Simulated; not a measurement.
**C6H2MoO6: a changed input and its effect**

System: C6H2MoO6 (Mo(C(OH)H)(CO)5).
Method of run 1: RKS PBE-D4/def2-TZVP.

The geometry comes from this level: r2SCAN-D4/def2-SVP. Text and figures count atoms from 1; the logs count them from 0 in places.

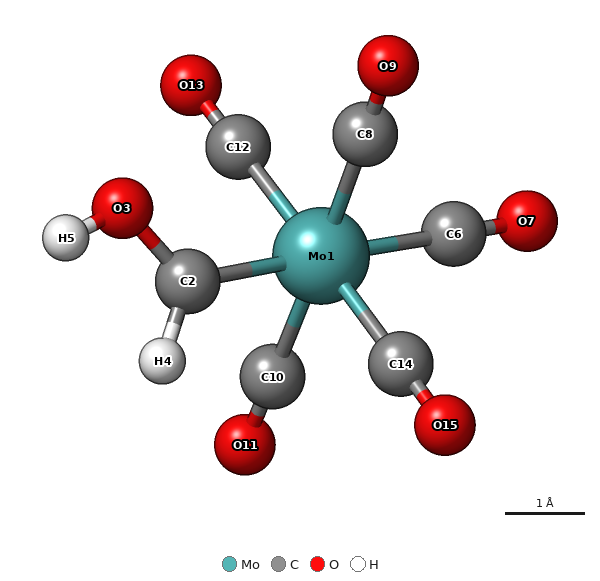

**Figure 1.** The input geometry (ball-and-stick view, seen at a tilt; atoms are numbered from 1 in the order of the input). Sticks mark near contacts. Bond lengths as drawn: C–H 1.11 Å, C–Mo 2.05 to 2.09 Å, C–O 1.15 to 1.32 Å and H–O 0.97 Å.

### The input, run 1
```yaml
crystal:
  periodic: [false, false, false]
  atoms:
    - {symbol: Mo, position_ang: [-0.043101, -0.048878, -0.435235]}
    - {symbol: C, position_ang: [-0.046420, -0.045191, 1.657166]}
    - {symbol: O, position_ang: [0.673361, 0.742436, 2.438091]}
    - {symbol: H, position_ang: [-0.677970, -0.729167, 2.269417]}
    - {symbol: H, position_ang: [0.514425, 0.572418, 3.382925]}
    - {symbol: C, position_ang: [-0.068477, -0.083522, -2.506685]}
    - {symbol: O, position_ang: [-0.077561, -0.097382, -3.656933]}
    - {symbol: C, position_ang: [2.010018, -0.008264, -0.420854]}
    - {symbol: O, position_ang: [3.159026, 0.028555, -0.393717]}
    - {symbol: C, position_ang: [-2.093683, -0.062960, -0.396912]}
    - {symbol: O, position_ang: [-3.244496, -0.076802, -0.365054]}
    - {symbol: C, position_ang: [0.008746, 2.003010, -0.425257]}
    - {symbol: O, position_ang: [0.051050, 3.152070, -0.403459]}
    - {symbol: C, position_ang: [-0.071470, -2.097725, -0.388928]}
    - {symbol: O, position_ang: [-0.093457, -3.248576, -0.354555]}
basis:
  gaussian: {orbitals: def2-TZVP, initial_orbitals: start.molden}
hamiltonian: {xc: pbe, dispersion: d4}
scf: {omitted_lower_state_checks: [starts]}
output: {orbitals: {seedname: orbitals}}
```

Command:
```bash
dft run in.yaml --threads 4 --pin off --events-out ev --progress --plain --max-ram 9574MiB
```

Hardware: 4 threads of Intel Xeon @ 2.50GHz, 180 GiB of memory available, shared host.

### Output (run 1)
```
Functional definition: PBE
  parameter kappa = 0.804
  parameter beta = 0.06672455060314922
  exchange = pbe_x(kappa = kappa, mu = beta*pi^2/3)
  correlation = pbe_c(beta = beta)
these checks for a lower state are left out or cut short: starts
2382 factors; their error is unknown
mean field evaluation 1: about -20383.4937 eV, gradient 1.6e1 eV
mean field evaluation 2: about -20383.8569 eV, gradient 4.1e-1 eV
mean field evaluation 4: about -20383.8353 eV, gradient 4.2e-1 eV
mean field evaluation 8: about -20383.8355 eV, gradient 2.2e-5 eV
mean field -20383.83551075 eV, -749.0921383599 hartree, gradient 2.2e-5 eV, S^2 0.000000; 0 other end points of the search recorded, 0 dependent functions left out
reference -20383.83557460 eV, -749.0921407064 hartree; 50, 50 occupied and 374, 374 virtual orbitals, 2382 factors
Total energy: -20384.40532219 eV, -749.1130785444 hartree
Checks for a lower state left out: starts
```

For run 2 the input was changed thus:
```diff
+total_charge: 1
+magnetization: {spin_polarized: true, initial_magnetization: 1}
```

How does run 2 compare with run 1?

The total energies belong to different systems, so their difference says nothing on which is more stable or more accurate. The HOMO goes from −5.63 to −10.88 eV. The LUMO goes from −3.28 to −10.44 eV. On the same kind of shared host run 2 took about 1.6 times as long.

### Output (run 2)
```
Functional definition: PBE
  parameter kappa = 0.804
  parameter beta = 0.06672455060314922
  exchange = pbe_x(kappa = kappa, mu = beta*pi^2/3)
  correlation = pbe_c(beta = beta)
these checks for a lower state are left out or cut short: starts
2382 factors; their error is unknown
mean field evaluation 1: about -20375.4484 eV, gradient 1.1e1 eV
mean field evaluation 2: about -20375.8165 eV, gradient 4.5e-1 eV
mean field evaluation 4: about -20375.7976 eV, gradient 3.0e-1 eV
mean field evaluation 8: about -20375.7978 eV, gradient 8.6e-5 eV
mean field -20375.79778240 eV, -748.7967572914 hartree, gradient 1.3e-5 eV, S^2 0.753611; 0 other end points of the search recorded, 0 dependent functions left out
reference -20375.79783790 eV, -748.7967593310 hartree; 50, 49 occupied and 374, 375 virtual orbitals, 2382 factors
Total energy: -20376.33994149 eV, -748.8166812703 hartree
Checks for a lower state left out: starts
```

### The two runs side by side

| quantity | run 1 | run 2 |
| --- | --- | --- |
| outcome | converged | converged |
| total energy (hartree) | −749.113079 | −748.816681 |
| HOMO (eV) | −5.63 | −10.88 |
| LUMO (eV) | −3.28 | −10.44 |
| basis functions | 424 | 424 |
| ⟨S²⟩ | – | 0.754 |
| wall time (shared host) | 19 s | 31 s |
